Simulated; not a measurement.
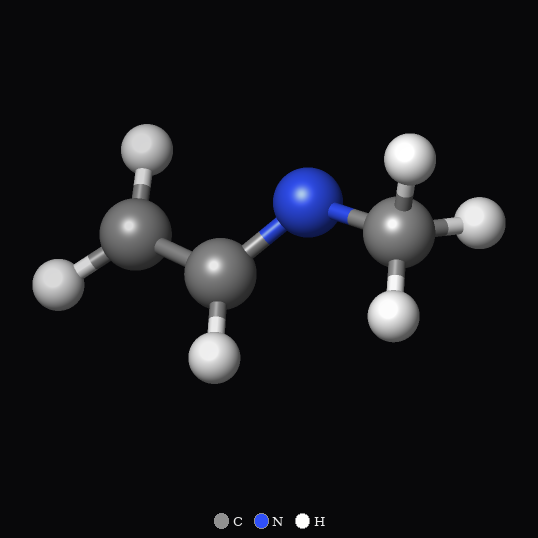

State: charge +1, singlet. Computed geometry: PBE0-D4/def2-TZVP optimisation. No frequency run is at hand to confirm it as a minimum. Method: RKS PBE0-D4/def2-TZVPP.

Computed properties:

The species is C₃H₆N⁺.
- HOMO energy (Kohn–Sham orbital): −14.24 eV
- LUMO energy (Kohn–Sham orbital): −10.42 eV
- HOMO–LUMO gap: 3.82 eV
- dispersion correction: −9.8 kJ/mol

The PBE0-D4/def2-TZVPP run behind this (10 atoms in its input) took 1.1 s (wall time) on 2 threads of AMD EPYC 9R45. The host was shared, and the program was a development build.
